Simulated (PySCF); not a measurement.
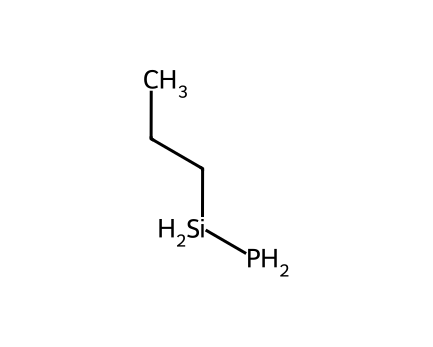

Structural formula above. Computed geometry: PBE0-D3(BJ)/def2-SVP optimisation. No frequency run is at hand to confirm it as a minimum.

What does the molecule look like in three dimensions?

It has 16 atoms: 3 carbon, 11 hydrogen, 1 phosphorus and 1 silicon (C3H11PSi). As SMILES it reads `CCC[SiH2]P`. It has no ring. Among its groups: Si–H bond. The point group is C1. Coordination: 3 C tetrahedral; 1 Si tetrahedral; 1 P trigonal pyramidal.

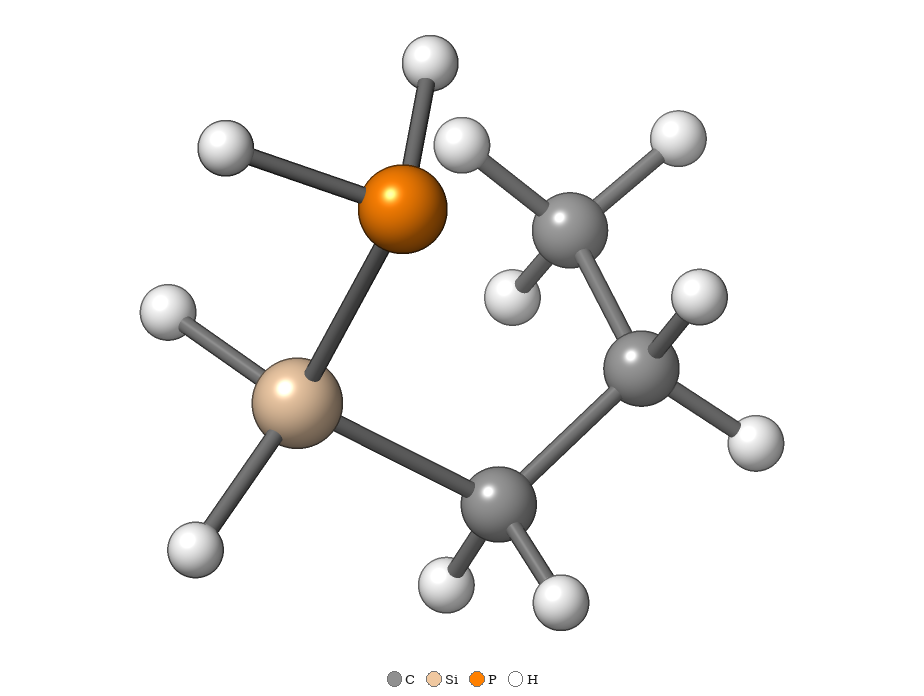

Run time: the PBE0-D3(BJ)/def2-SVP geometry optimisation behind this (16 atoms in its input) took 68 s of wall time on one thread (processor not recorded).
